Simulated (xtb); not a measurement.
## Run report: CH$_{5}$NOZn, geometry relaxation (part 1 of 3)

System: CH$_{5}$NOZn.
Method: GFN2-xTB (xtb 6.7.1).

The geometry comes from this level: GFN2-xTB.

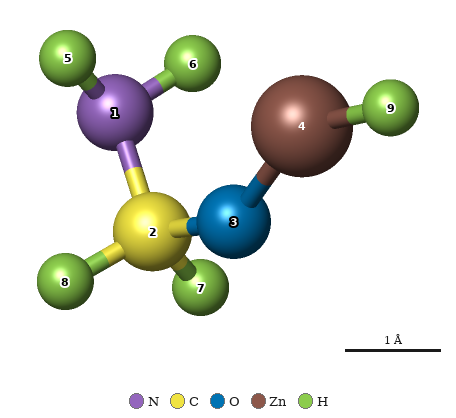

The structure as given in the input (ball-and-stick view, seen at a tilt; atoms are numbered from 1 in the order of the input). Sticks mark near contacts. Bond lengths as drawn: C–H 1.10 Å, C–N 1.44 Å, C–O 1.39 Å, H–N 1.02 Å, H–Zn 1.45 Å and O–Zn 1.70 Å.

### The input (struc.xyz)
```
9

N      0.73918     0.88493    -0.94188
C      0.84059    -0.38807    -0.27679
O     -0.21109    -0.69070     0.58168
Zn    -1.77130    -0.30160     1.12574
H     -0.09529     0.91973    -1.52061
H      0.69306     1.63858    -0.26278
H      1.77347    -0.38328     0.30718
H      0.90993    -1.16342    -1.05485
H     -2.87855    -0.51617     2.04230
```

### File xcontrol
```
$chrg 0
$spin 0
$end
```

Launched with:
```bash
xtb struc.xyz --opt vtight --gfn 2 -I xcontrol > xtb.out
```

### The program's output
```
* xtb version 6.7.1
   ID    Z sym.   atoms
    1    7 N      1
    2    6 C      2
    3    8 O      3
    4   30 Zn     4
    5    1 H      5-9

           -------------------------------------------------
          |                Calculation Setup                |
           -------------------------------------------------

          program call               : xtb struc.xyz --opt vtight --gfn 2 -I xcontrol
          coordinate file            : struc.xyz
          omp threads                :                     1

           -------------------------------------------------
          |                 G F N 2 - x T B                 |
           -------------------------------------------------

      * Hamiltonian:
        H0-scaling (s, p, d)           1.850000    2.230000    2.230000
        zeta-weighting                 0.500000
      * Dispersion:
        s8                             2.700000
        a1                             0.520000
        a2                             5.000000
        s9                             5.000000
      * Repulsion:
        kExp                           1.500000    1.000000
        rExp                           1.000000
      * Coulomb:
        alpha                          2.000000
        third order                    shell-resolved
        anisotropic                    true
        a3                             3.000000
        a5                             4.000000
        cn-shift                       1.200000
        cn-exp                         4.000000
        max-rad                        5.000000

          ...................................................
          :                      SETUP                      :
          :.................................................:
          :  # basis functions                  21          :
          :  # atomic orbitals                  21          :
          :  # shells                           13          :
          :  # electrons                        22          :
          :  max. iterations                   250          :
          :  Hamiltonian                  GFN2-xTB          :
          :  restarted?                      false          :
          :  GBSA solvation                  false          :
          :  PC potential                    false          :
          :  electronic temp.          300.0000000     K    :
          :  accuracy                    1.0000000          :
          :  -> integral cutoff          0.2500000E+02      :
          :  -> integral neglect         0.1000000E-07      :
          :  -> SCF convergence          0.1000000E-05 Eh   :
          :  -> wf. convergence          0.1000000E-03 e    :
          :  Broyden damping             0.4000000          :
          :  net charge                          0          :
          :  unpaired electrons                  0          :
          ...................................................

 iter      E             dE          RMSdq      gap      omega  full diag
   1    -12.2669681 -0.122670E+02  0.123E+01    2.40       0.0  T
   2    -12.3108345 -0.438664E-01  0.623E+00    4.45       1.0  T
   3    -12.3091251  0.170935E-02  0.140E+00    4.42       1.0  T
   4    -12.3113802 -0.225509E-02  0.434E-01    4.73       1.0  T
   5    -12.3133738 -0.199354E-02  0.129E-01    4.49       1.0  T
   6    -12.3133915 -0.177857E-04  0.569E-02    4.48       1.0  T
   7    -12.3133940 -0.249147E-05  0.120E-02    4.46       2.8  T
   8    -12.3133943 -0.258024E-06  0.520E-03    4.47       6.4  T
   9    -12.3133943 -0.925930E-08  0.197E-03    4.47      16.9  T
  10    -12.3133943 -0.796574E-08  0.734E-04    4.47      45.4  T
  11    -12.3133943 -0.985056E-09  0.152E-04    4.47     219.3  T

   *** convergence criteria satisfied after 11 iterations ***

         #    Occupation            Energy/Eh            Energy/eV
      -------------------------------------------------------------
         1        2.0000           -0.6712761             -18.2664
       ...           ...                  ...                  ...
         5        2.0000           -0.5403540             -14.7038
         6        2.0000           -0.5081516             -13.8275
         7        2.0000           -0.4868593             -13.2481
         8        2.0000           -0.4759124             -12.9502
         9        2.0000           -0.4172912             -11.3551
        10        2.0000           -0.3946395             -10.7387
        11        2.0000           -0.3784937             -10.2993 (HOMO)
        12                         -0.2142445              -5.8299 (LUMO)
        13                         -0.0983417              -2.6760
        14                         -0.0384745              -1.0469
        15                          0.0679504               1.8490
        16                          0.1589980               4.3266
       ...                                ...                  ...
        21                          0.6592326              17.9386
      -------------------------------------------------------------
                  HL-Gap            0.1642492 Eh            4.4694 eV
             Fermi-level           -0.2963691 Eh           -8.0646 eV

 SCC (total)                   0 d,  0 h,  0 min,  0.005 sec
 SCC setup                      ...        0 min,  0.000 sec (  2.171%)
 Dispersion                     ...        0 min,  0.000 sec (  0.997%)
 classical contributions        ...        0 min,  0.000 sec (  0.394%)
 integral evaluation            ...        0 min,  0.001 sec ( 11.064%)
 iterations                     ...        0 min,  0.003 sec ( 54.331%)
 molecular gradient             ...        0 min,  0.001 sec ( 26.630%)
 printout                       ...        0 min,  0.000 sec (  4.050%)

         :::::::::::::::::::::::::::::::::::::::::::::::::::::
         ::                     SUMMARY                     ::
         :::::::::::::::::::::::::::::::::::::::::::::::::::::
         :: total energy             -12.215248596459 Eh    ::
         :: gradient norm              0.000753142317 Eh/a0 ::
         :: HOMO-LUMO gap              4.469448293465 eV    ::
         ::.................................................::
         :: SCC energy               -12.313392226734 Eh    ::
         :: -> isotropic ES            0.086703685763 Eh    ::
         :: -> anisotropic ES          0.005188412908 Eh    ::
         :: -> anisotropic XC          0.006894780089 Eh    ::
         :: -> dispersion             -0.003958403806 Eh    ::
         :: repulsion energy           0.098143630274 Eh    ::
         :: add. restraining           0.000000000000 Eh    ::
         :: total charge               0.000000000000 e     ::
         :::::::::::::::::::::::::::::::::::::::::::::::::::::

      -----------------------------------------------------------
     |                   =====================                   |
     |                        A N C O P T                        |
     |                   =====================                   |
     |               Approximate Normal Coordinate               |
     |                Rational Function Optimizer                |
      -----------------------------------------------------------
      -----------------------------------------------------------
     |                   =====================                   |
     |                        A N C O P T                        |
     |                   =====================                   |
     |               Approximate Normal Coordinate               |
     |                Rational Function Optimizer                |
      -----------------------------------------------------------

          ...................................................
          :                      SETUP                      :
          :.................................................:
          :   optimization level         verytight          :
          :   max. optcycles                   200          :
          :   ANC micro-cycles                  20          :
          :   degrees of freedom                21          :
          :.................................................:
          :   RF solver                   davidson          :
          :   write xtbopt.log                true          :
          :   linear?                        false          :
          :   energy convergence         0.1000000E-06 Eh   :
          :   grad. convergence          0.2000000E-03 Eh/α :
          :   maxmium RF displ.          1.0000000          :
          :   Hlow (freq-cutoff)         0.1000000E-01      :
          :   Hmax (freq-cutoff)         5.0000000          :
          :   S6 in model hess.         20.0000000          :
          ...................................................

generating ANC from exact Hessian ...
Using Lindh-Hessian (1995)
 Shifting diagonal of input Hessian by    9.4361211229309506E-003
 Lowest  eigenvalues of input Hessian
    0.000000    0.000000    0.000000    0.000000    0.000000    0.000000
    0.010000    0.012008    0.019456    0.035641    0.054492    0.067923
    0.093309    0.101367    0.128596    0.160974    0.178440    0.223402
 Highest eigenvalues
    0.920444    1.031975    1.097964    1.369341    1.475929    1.824715

........................................................................
.............................. CYCLE    1 ..............................
........................................................................

 iter      E             dE          RMSdq      gap      omega  full diag
   1    -12.3133943 -0.123134E+02  0.543E-05    4.47       0.0  T
   2    -12.3133943 -0.314948E-11  0.326E-05    4.47    1021.0  T
   3    -12.3133943  0.243361E-12  0.189E-05    4.47    1766.1  T
     SCC iter.                  ...        0 min,  0.002 sec
     gradient                   ...        0 min,  0.001 sec
 * total energy  :   -12.2152486 Eh     change       -0.1156462E-09 Eh
   gradient norm :     0.0007508 Eh/α   predicted     0.0000000E+00 (-100.00%)
   displ. norm   :     0.0069251 α      lambda       -0.1192185E-05
   maximum displ.:     0.0054416 α      in ANC's #2, #5, #4, ...

........................................................................
.............................. CYCLE    2 ..............................
........................................................................

 iter      E             dE          RMSdq      gap      omega  full diag
   1    -12.3134504 -0.123135E+02  0.201E-02    4.48       0.0  T
   2    -12.3134504 -0.200422E-07  0.121E-02    4.48       2.8  T
   3    -12.3134503  0.689784E-07  0.228E-03    4.48      14.6  T
   4    -12.3134504 -0.798850E-07  0.364E-04    4.48      91.6  T
   5    -12.3134504 -0.484413E-10  0.114E-04    4.48     293.2  T
     SCC iter.                  ...        0 min,  0.002 sec
     gradient                   ...        0 min,  0.002 sec
 * total energy  :   -12.2152500 Eh     change       -0.1421930E-05 Eh
   gradient norm :     0.0004913 Eh/α   predicted    -0.5949091E-06 ( -58.16%)
   displ. norm   :     0.0216931 α      lambda       -0.2369119E-05
   maximum displ.:     0.0183261 α      in ANC's #2, #5, #4, ...

........................................................................
.............................. CYCLE    3 ..............................
........................................................................

 iter      E             dE          RMSdq      gap      omega  full diag
   1    -12.3134947 -0.123135E+02  0.575E-02    4.50       0.0  T
   2    -12.3134948 -0.171297E-06  0.345E-02    4.50       1.0  T
   3    -12.3134943  0.560246E-06  0.653E-03    4.50       5.1  T
   4    -12.3134949 -0.650608E-06  0.106E-03    4.50      31.6  T
   5    -12.3134949 -0.638780E-09  0.407E-04    4.50      81.8  T
   6    -12.3134949 -0.243858E-10  0.768E-05    4.50     433.8  T
     SCC iter.                  ...        0 min,  0.002 sec
     gradient                   ...        0 min,  0.002 sec
 * total energy  :   -12.2152523 Eh     change       -0.2305100E-05 Eh
   gradient norm :     0.0004204 Eh/α   predicted    -0.1185706E-05 ( -48.56%)
   displ. norm   :     0.0138528 α      lambda       -0.7426784E-06
   maximum displ.:     0.0120794 α      in ANC's #2, #5, #10, ...

........................................................................
.............................. CYCLE    4 ..............................
........................................................................

 iter      E             dE          RMSdq      gap      omega  full diag
   1    -12.3135152 -0.123135E+02  0.282E-02    4.51       0.0  T
   2    -12.3135152 -0.570260E-07  0.168E-02    4.51       2.0  T
   3    -12.3135151  0.151824E-06  0.350E-03    4.51       9.5  T
   4    -12.3135153 -0.179073E-06  0.680E-04    4.51      49.1  T
   5    -12.3135153 -0.487924E-09  0.306E-04    4.51     108.9  T
     SCC iter.                  ...        0 min,  0.002 sec
     gradient                   ...        0 min,  0.002 sec
 * total energy  :   -12.2152531 Eh     change       -0.7492630E-06 Eh
   gradient norm :     0.0002612 Eh/α   predicted    -0.3720314E-06 ( -50.35%)
   displ. norm   :     0.0097938 α      lambda       -0.3471805E-06
   maximum displ.:     0.0079046 α      in ANC's #2, #3, #10, ...

........................................................................
.............................. CYCLE    5 ..............................
........................................................................

 iter      E             dE          RMSdq      gap      omega  full diag
   1    -12.3135332 -0.123135E+02  0.136E-02    4.51       0.0  T
   2    -12.3135332 -0.160065E-07  0.814E-03    4.51       4.1  T
   3    -12.3135331  0.272683E-07  0.162E-03    4.51      20.6  T
   4    -12.3135332 -0.325849E-07  0.450E-04    4.51      74.0  T
   5    -12.3135332 -0.473610E-09  0.220E-04    4.51     151.2  T
     SCC iter.                  ...        0 min,  0.001 sec
     gradient                   ...        0 min,  0.002 sec
 * total energy  :   -12.2152535 Eh     change       -0.3923730E-06 Eh
   gradient norm :     0.0001235 Eh/α   predicted    -0.1735848E-06 ( -55.76%)
   displ. norm   :     0.0148798 α      lambda       -0.4096881E-06
   maximum displ.:     0.0103046 α      in ANC's #3, #2, #10, ...

........................................................................
.............................. CYCLE    6 ..............................
........................................................................

 iter      E             dE          RMSdq      gap      omega  full diag
   1    -12.3135487 -0.123135E+02  0.249E-02    4.51       0.0  T
   2    -12.3135487 -0.155538E-07  0.149E-02    4.51       2.2  T
   3    -12.3135487  0.821526E-08  0.128E-03    4.51      26.1  T
   4    -12.3135487 -0.110380E-07  0.617E-04    4.51      54.0  T
   5    -12.3135487 -0.112399E-08  0.310E-04    4.51     107.5  T
     SCC iter.                  ...        0 min,  0.002 sec
     gradient                   ...        0 min,  0.002 sec
 * total energy  :   -12.2152539 Eh     change       -0.4535802E-06 Eh
   gradient norm :     0.0001770 Eh/α   predicted    -0.2029105E-06 ( -55.26%)
   displ. norm   :     0.0199802 α      lambda       -0.4242354E-06
   maximum displ.:     0.0155042 α      in ANC's #3, #2, #10, ...

........................................................................
.............................. CYCLE    7 ..............................
........................................................................

 iter      E             dE          RMSdq      gap      omega  full diag
   1    -12.3135622 -0.123136E+02  0.410E-02    4.51       0.0  T
   2    -12.3135623 -0.158137E-07  0.246E-02    4.51       1.4  T
   3    -12.3135623 -0.336675E-08  0.109E-03    4.50      30.6  T
   4    -12.3135623 -0.620698E-09  0.648E-04    4.51      51.4  T
   5    -12.3135623 -0.242313E-09  0.255E-04    4.51     130.5  T
     SCC iter.                  ...        0 min,  0.002 sec
     gradient                   ...        0 min,  0.002 sec
 * total energy  :   -12.2152544 Eh     change       -0.4552207E-06 Eh
   gradient norm :     0.0002575 Eh/α   predicted    -0.2120986E-06 ( -53.41%)
   displ. norm   :     0.0116816 α      lambda       -0.2359165E-06
   maximum displ.:     0.0095801 α      in ANC's #3, #2, #5, ...

........................................................................
.............................. CYCLE    8 ..............................
........................................................................
```

Time and hardware: the xtb run behind this (9 atoms in its input) took 0.12 s of wall time on one thread of Intel Xeon at 2.5 GHz (Skylake/Cascade Lake). The host was shared with other jobs.
